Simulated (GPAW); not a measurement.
# Work function of CrSi2As4 monolayer at several levels, part 2 of 3

Aim: the work function of both faces of CrSi2As4 monolayer, and its spread over functionals and bases.

GPAW 26.7.0; GPAW, PAW setups; layer in a repeated cell with vacuum, relaxation of atoms and in-plane cell (the session's first sound run).

So far, upper work function (eV): step 3 (plane waves, PBE) 4.75.

**4. Self-consistent run: xc = "RPBE"**

Level of this step: GPAW, PAW setups; slab in vacuum (GPAW).

The same geometry under RPBE, to see how far the functional moves the levels against the vacuum.

The input, run.py:

```python
import json
import numpy as np
from ase import Atoms
from gpaw import GPAW, PW

slab = Atoms(
    ['As', 'Si', 'As', 'Cr', 'As', 'Si', 'As'],
    positions=[
        [0.00000, 0.00000, 9.00000],
        [0.00000, 2.06194, 10.14505],
        [-0.00000, 2.06194, 12.53175],
        [-0.00000, -0.00000, 13.93291],
        [-0.00000, 2.06194, 15.33408],
        [-0.00000, 2.06194, 17.72078],
        [0.00000, 0.00000, 18.86583]],
    cell=[[3.5714, 0.0, 0.0], [-1.7857, 3.09292, 0.0], [0.0, 0.0, 27.8658]],
    pbc=[True, True, False])

slab.calc = GPAW(mode=PW(400), xc='RPBE', kpts={'size': (9, 9, 1), 'gamma': True},
                 occupations={'name': 'fermi-dirac', 'width': 0.05}, nbands='200%',
                 convergence={'density': 1e-05}, maxiter=200,
                 poissonsolver={'dipolelayer': 'xy'},
                 symmetry={'tolerance': 1e-3}, txt='slab.txt')
result = {}
energy = slab.get_potential_energy()
fermi = slab.calc.get_fermi_level()
v = slab.calc.get_electrostatic_potential().mean((0, 1)) - fermi
n = slab.calc.get_pseudo_density().mean((0, 1))
L = slab.cell[2, 2]
z = np.arange(len(v)) * L / len(v)
low, high = slab.positions[:, 2].min(), slab.positions[:, 2].max()
below, above = np.interp([low - 6.8, high + 6.8], z, v)
slopes = [np.interp(x, z, np.gradient(v, z)) for x in (low - 6.8, high + 6.8)]
eps = np.array([[slab.calc.get_eigenvalues(k, s) for k in range(len(slab.calc.get_ibz_k_points()))]
                for s in range(slab.calc.get_number_of_spins())]) - fermi
top, bottom = eps[eps < 0].max(), eps[eps > 0].min()
dipole = slab.get_dipole_moment()[2]
print(f'energy {energy:.4f} eV, Fermi level {fermi:.4f} eV, dipole {dipole:.5f} e A')
print(f'potential 6.8 A off the faces, from the Fermi level: lower {below:.4f} eV, upper {above:.4f} eV')
print(f'slope of the potential there: lower {slopes[0]:.5f}, upper {slopes[1]:.5f} eV/A')
print(f'nearest levels on the mesh: {top:.4f} and {bottom:.4f} eV')
print('magnetic moment', round(slab.get_magnetic_moment(), 3))
result.update(energy=energy, fermi=fermi, dipole=dipole, below=below, above=above, slopes=slopes, edges=[top, bottom],
              z=z.tolist(), v=v.tolist(), n=n.tolist(), positions=slab.positions.tolist(),
              forces=slab.get_forces(apply_constraint=False).tolist(), moments=slab.get_magnetic_moments().tolist())
json.dump(result, open('result.json', 'w'))
```

Run with:

```bash
> OMP_NUM_THREADS=1 OPENBLAS_NUM_THREADS=1 python run.py
```

Output:

```text
energy -36.4898 eV, Fermi level 0.3936 eV, dipole 0.00058 e A
potential 6.8 A off the faces, from the Fermi level: lower 4.6552 eV, upper 4.6458 eV
slope of the potential there: lower -0.00005, upper 0.00006 eV/A
nearest levels on the mesh: -0.1743 and 0.1475 eV
magnetic moment 0.0
```

Wall time 57 s (1 thread of Arm Neoverse V2, shared host); peak memory 0.25 GiB.

This step gave:

- levels nearest the Fermi level on the mesh: -0.1743, 0.1475 eV from the Fermi level
- upper work function: 4.646 eV
- lower work function: 4.655 eV

The electrostatic potential energy of an electron (without an applied field's), less the Fermi level, planar mean oscillates, so the rows of the table below give means over windows of 1.75 Å about each position, cut where the curve ends. Its maxima inside the range that stand out by 2 % of the span (Å: eV): 9.6: -9.65, 11.4: 1.65, 13.2: -5.36, 14.7: -5.36, 16.5: 1.64, 18.3: -9.66. Its minima: 9.1: -15.1, 10.1: -12.0, 12.6: -13.7, 13.9: -11.4, 15.3: -13.7, 17.8: -12.0, 18.8: -15.1.

The electrostatic potential energy of an electron (without an applied field's), less the Fermi level, planar mean by z; means over each step:

```
z (Å)  electrostatic potential energy of an electron (without an applied field's), less the Fermi level, planar mean (eV)
 0.88                                                                                                                4.65
 2.62                                                                                                                4.66
 4.38                                                                                                                4.65
 6.12                                                                                                                4.62
 7.88                                                                                                               0.722
 9.62                                                                                                               -11.6
11.38                                                                                                               -1.77
13.12                                                                                                               -9.46
14.88                                                                                                               -9.24
16.62                                                                                                               -1.79
18.38                                                                                                               -11.7
20.12                                                                                                                1.79
21.88                                                                                                                4.62
23.62                                                                                                                4.65
25.38                                                                                                                4.65
27.12                                                                                                                4.65
```

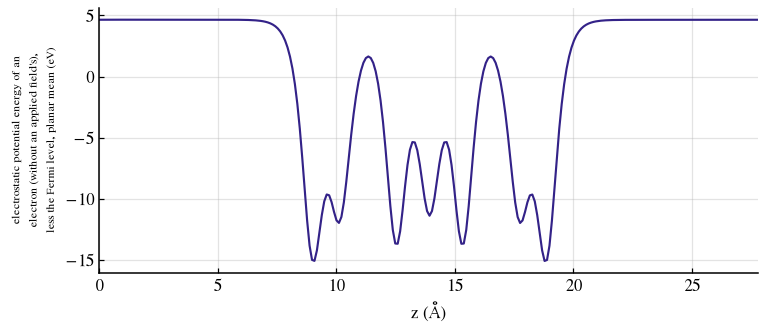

Electrostatic potential energy of an electron (without an applied field's), less the Fermi level, planar mean against z.

The pseudo valence density, planar mean oscillates, so the rows of the table below give means over windows of 2 Å about each position, cut where the curve ends. Its maxima inside the range that stand out by 2 % of the span (Å: e/Å³): 8.7: 0.257, 9.5: 0.405, 12.2: 0.248, 14.0: 0.455, 15.7: 0.248, 18.4: 0.405, 19.2: 0.257. Its minima: 8.9: 0.194, 11.1: 0.133, 12.6: 0.185, 15.3: 0.185, 16.7: 0.133, 19.0: 0.194.

The pseudo valence density, planar mean by z; means over each step:

```
z (Å)  pseudo valence density, planar mean (e/Å³)
    4                                      5.3e-6
    6                                     0.00129
    8                                       0.123
   10                                       0.259
   12                                       0.204
   14                                       0.387
   16                                       0.191
   18                                       0.263
   20                                       0.110
   22                                      9.1e-4
   24                                      3.7e-6
```

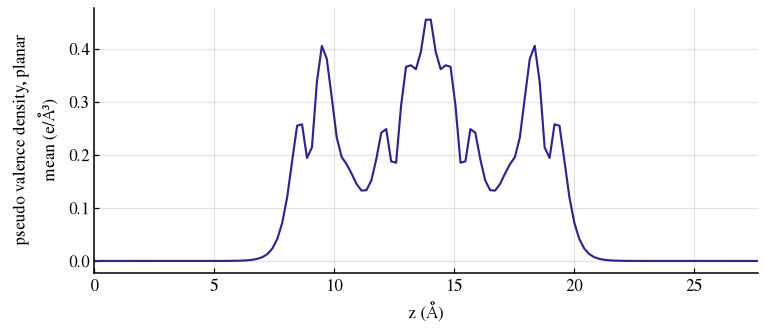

Pseudo valence density, planar mean against z.

Force by atom:

```
atom  x (eV/Å)  y (eV/Å)  z (eV/Å)   size
 As1     0.000     0.000    -0.133  0.133
 Si2     0.000     0.000     0.008  0.008
 As3     0.000     0.000    -0.102  0.102
 Cr4     0.000     0.000     0.000  0.000
 As5     0.000     0.000     0.102  0.102
 Si6     0.000     0.000    -0.008  0.008
 As7     0.000     0.000     0.133  0.133
```

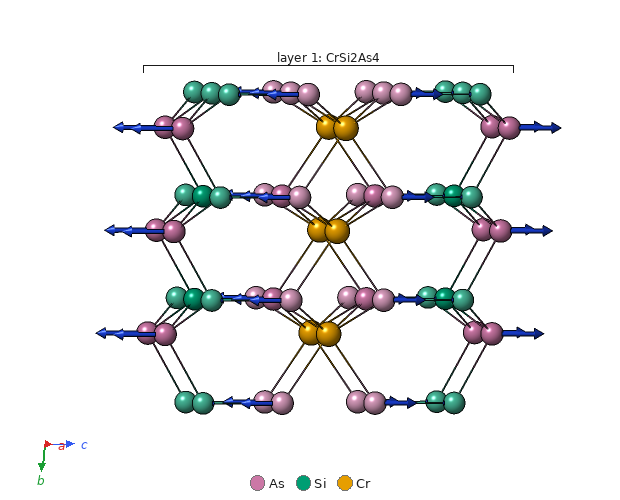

Force as arrows, the longest 0.133 eV/Å. 1×2×1 cells are drawn. Some periodic images of atoms are drawn too.

The upper face's work function is 4.646 eV, against 4.749 eV in the first plane-wave PBE run at this geometry.

**5. Self-consistent run: xc = "LDA"**

The same geometry under LDA, to see how far the functional moves the levels against the vacuum.

run.py, as its differences from that of step 4:

```diff
@@ -18,3 +18,3 @@
 
-slab.calc = GPAW(mode=PW(400), xc='RPBE', kpts={'size': (9, 9, 1), 'gamma': True},
+slab.calc = GPAW(mode=PW(400), xc='LDA', kpts={'size': (9, 9, 1), 'gamma': True},
                  occupations={'name': 'fermi-dirac', 'width': 0.05}, nbands='200%',
```

Output:

```text
energy -43.8493 eV, Fermi level 0.0083 eV, dipole 0.00058 e A
potential 6.8 A off the faces, from the Fermi level: lower 5.0230 eV, upper 5.0136 eV
slope of the potential there: lower -0.00005, upper 0.00005 eV/A
nearest levels on the mesh: -0.1661 and 0.1351 eV
magnetic moment 0.0
```

Wall time 72 s (1 thread); peak memory 0.25 GiB.

Numbers from this step:

```yaml
levels_nearest_the_fermi_level_on_the_mesh: -0.1661, 0.1351 eV from the Fermi level
upper_work_function: 5.014 eV
lower_work_function: 5.023 eV
```

The electrostatic potential energy of an electron (without an applied field's), less the Fermi level, planar mean oscillates, so the rows of the table below give means over windows of 1.75 Å about each position, cut where the curve ends. Its maxima inside the range that stand out by 2 % of the span (Å: eV): 9.6: -9.26, 11.4: 2.02, 13.2: -4.90, 14.7: -4.90, 16.5: 2.02, 18.3: -9.27. Its minima: 9.1: -14.7, 10.1: -11.6, 12.6: -13.2, 13.9: -11.0, 15.3: -13.2, 17.8: -11.6, 18.8: -14.7.

Table of electrostatic potential energy of an electron (without an applied field's), less the Fermi level, planar mean by z; means over each step:

```
z (Å)  electrostatic potential energy of an electron (without an applied field's), less the Fermi level, planar mean (eV)
 0.88                                                                                                                5.02
 2.62                                                                                                                5.02
 4.38                                                                                                                5.02
 6.12                                                                                                                4.99
 7.88                                                                                                                1.11
 9.62                                                                                                               -11.2
11.38                                                                                                               -1.38
13.12                                                                                                               -9.01
14.88                                                                                                               -8.79
16.62                                                                                                               -1.40
18.38                                                                                                               -11.3
20.12                                                                                                                2.17
21.88                                                                                                                4.99
23.62                                                                                                                5.01
25.38                                                                                                                5.01
27.12                                                                                                                5.01
```

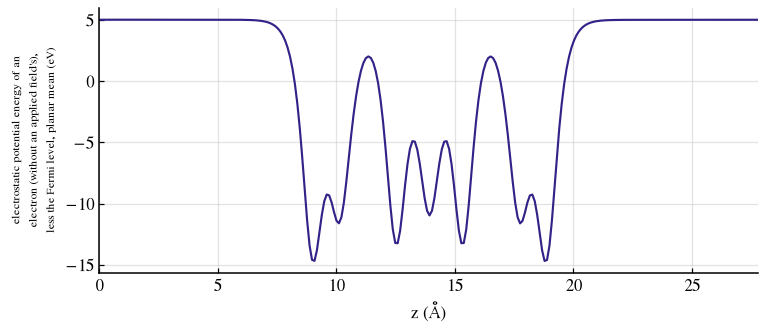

Electrostatic potential energy of an electron (without an applied field's), less the Fermi level, planar mean against z.

The upper face's work function is 5.014 eV, against 4.749 eV in the first plane-wave PBE run at this geometry.

**6. OptPBE vdW: xc = "optPBE-vdW"**

The same geometry under optPBE-vdW, to see how far the functional moves the levels against the vacuum (the van der Waals functionals take revPBE setups).

run.py, as its differences from that of step 5:

```diff
@@ -18,3 +18,3 @@
 
-slab.calc = GPAW(mode=PW(400), xc='LDA', kpts={'size': (9, 9, 1), 'gamma': True},
+slab.calc = GPAW(mode=PW(400), xc='optPBE-vdW', kpts={'size': (9, 9, 1), 'gamma': True},
                  occupations={'name': 'fermi-dirac', 'width': 0.05}, nbands='200%',
```

Output:

```text
energy -104.2956 eV, Fermi level 0.1587 eV, dipole 0.00058 e A
potential 6.8 A off the faces, from the Fermi level: lower 4.9820 eV, upper 4.9726 eV
slope of the potential there: lower -0.00005, upper 0.00006 eV/A
nearest levels on the mesh: -0.1732 and 0.1430 eV
magnetic moment 0.0
```

Run time: 67 s. Hardware: 1 thread; peak memory 0.47 GiB.

Numbers from this step:

```yaml
levels_nearest_the_fermi_level_on_the_mesh: -0.1732, 0.1430 eV from the Fermi level
upper_work_function: 4.973 eV
lower_work_function: 4.982 eV
```

The upper face's work function is 4.973 eV, against 4.749 eV in the first plane-wave PBE run at this geometry.

**7. Self-consistent run: xc = "revPBE"**

The same geometry under revPBE, to see how far the functional moves the levels against the vacuum.

run.py, as its differences from that of step 6:

```diff
@@ -18,3 +18,3 @@
 
-slab.calc = GPAW(mode=PW(400), xc='optPBE-vdW', kpts={'size': (9, 9, 1), 'gamma': True},
+slab.calc = GPAW(mode=PW(400), xc='revPBE', kpts={'size': (9, 9, 1), 'gamma': True},
                  occupations={'name': 'fermi-dirac', 'width': 0.05}, nbands='200%',
```

Output:

```text
energy -36.8712 eV, Fermi level 0.3794 eV, dipole 0.00058 e A
potential 6.8 A off the faces, from the Fermi level: lower 4.6573 eV, upper 4.6479 eV
slope of the potential there: lower -0.00005, upper 0.00006 eV/A
nearest levels on the mesh: -0.1724 and 0.1460 eV
magnetic moment 0.0
```

It took 57 s on 1 thread; peak memory 0.25 GiB.

This step gave:

* levels nearest the Fermi level on the mesh: -0.1724, 0.1460 eV from the Fermi level
* upper work function: 4.648 eV
* lower work function: 4.657 eV

The upper face's work function is 4.648 eV, against 4.749 eV in the first plane-wave PBE run at this geometry.

**8. Self-consistent run: xc = "vdW-DF2"**

The same geometry under vdW-DF2, to see how far the functional moves the levels against the vacuum (the van der Waals functionals take revPBE setups).

run.py, as its differences from that of step 7:

```diff
@@ -18,3 +18,3 @@
 
-slab.calc = GPAW(mode=PW(400), xc='revPBE', kpts={'size': (9, 9, 1), 'gamma': True},
+slab.calc = GPAW(mode=PW(400), xc='vdW-DF2', kpts={'size': (9, 9, 1), 'gamma': True},
                  occupations={'name': 'fermi-dirac', 'width': 0.05}, nbands='200%',
```

Output:

```text
energy -386.7507 eV, Fermi level 0.1135 eV, dipole 0.00058 e A
potential 6.8 A off the faces, from the Fermi level: lower 5.1374 eV, upper 5.1279 eV
slope of the potential there: lower -0.00186, upper 0.00187 eV/A
nearest levels on the mesh: -0.1759 and 0.1424 eV
magnetic moment 0.0
```

Run time: 79 s. Hardware: 1 thread; peak memory 0.47 GiB.

This step gave:

```
dipole along the normal                    : 5.81e-4 e·Å
levels nearest the Fermi level on the mesh : -0.1759, 0.1424 eV from the Fermi level
upper work function                        : 5.128 eV
lower work function                        : 5.137 eV
```

The upper face's work function is 5.128 eV, against 4.749 eV in the first plane-wave PBE run at this geometry.

**9. Real-space grid: mode = "fd"**

A real-space grid is a second complete basis, so it checks the plane-wave result.

run.py, as its differences from that of step 8:

```diff
@@ -3,3 +3,3 @@
 from ase import Atoms
-from gpaw import GPAW, PW
+from gpaw import GPAW
 
@@ -18,3 +18,3 @@
 
-slab.calc = GPAW(mode=PW(400), xc='vdW-DF2', kpts={'size': (9, 9, 1), 'gamma': True},
+slab.calc = GPAW(mode='fd', h=0.18, xc='PBE', kpts={'size': (9, 9, 1), 'gamma': True},
                  occupations={'name': 'fermi-dirac', 'width': 0.05}, nbands='200%',
```

Output:

```text
energy -39.0635 eV, Fermi level -4.7571 eV, dipole 0.00059 e A
potential 6.8 A off the faces, from the Fermi level: lower 4.7619 eV, upper 4.7524 eV
slope of the potential there: lower -0.00000, upper 0.00000 eV/A
nearest levels on the mesh: -0.1704 and 0.1428 eV
magnetic moment 0.0
```

Wall time 4.2 min (1 thread); peak memory 0.66 GiB.

This step gave:

- dipole along the normal: 5.94e-4 e·Å
- levels nearest the Fermi level on the mesh: -0.1704, 0.1428 eV from the Fermi level
- upper work function: 4.752 eV
- lower work function: 4.762 eV

The upper face's work function is 4.752 eV, against 4.749 eV in the first plane-wave PBE run at this geometry.

(Part 2 of 3 ends here.)

[Logs are printed without paths, hosts, clocks, repeated set-up lines and the standing remarks that a program may print on its own settings, such as how far it seeks lower states.]

[Hosts, paths, dates, database ids (printed as entryN), source tags and the programs' standing remarks are cut or masked in the printed files.]
